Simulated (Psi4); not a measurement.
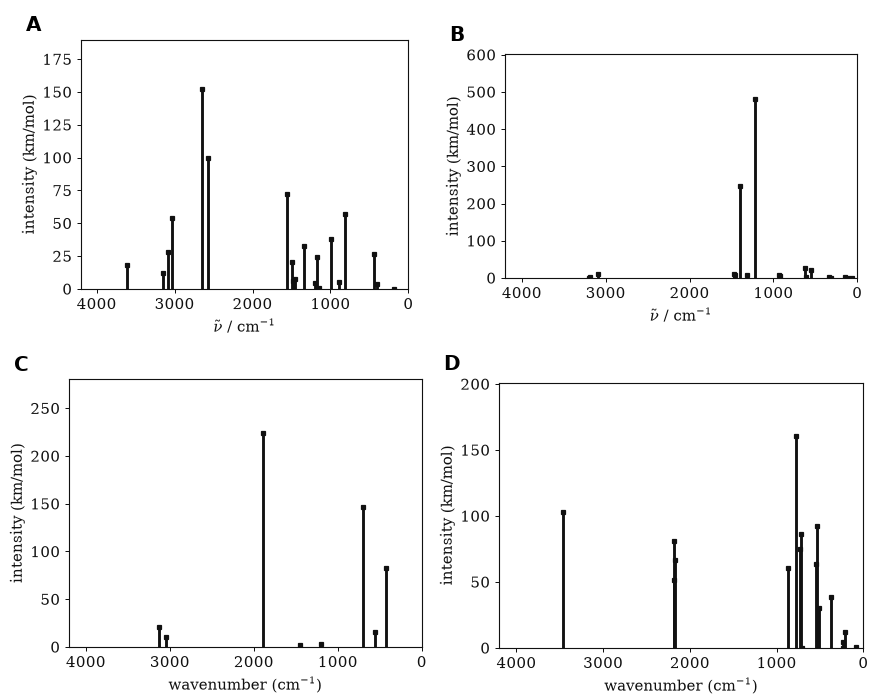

Unscaled harmonic wavenumbers and double-harmonic intensities, PBE0/def2-TZVP (dispersion D4) in Psi4 1.11, at a geometry relaxed at this level, isolated molecule. Modes within 2 cm⁻¹ of each other count as one line, with their intensities summed.

Question: Which panel belongs to which molecule?
1. CH₆BN, SMILES BNC
2. CH₄Zn, SMILES [CH3][ZnH], singlet
3. CH₃BF₂Se, SMILES C[Se]B(F)F
4. C₄H₄Ge, SMILES C#[C][GeH2][C]#C, singlet

Answer: A: 1 (most intense lines at 2647.4, 2566.4 and 1557.3 cm⁻¹)
B: 3 (most intense lines at 1216.6, 1397.6 and 624.2 cm⁻¹)
C: 2 (most intense lines at 1893.4, 698.2 and 430.2 cm⁻¹)
D: 4 (most intense lines at 773.8, 3467.3 and 533.4 cm⁻¹)

Limits of at least one run: one conformer of a flexible molecule.
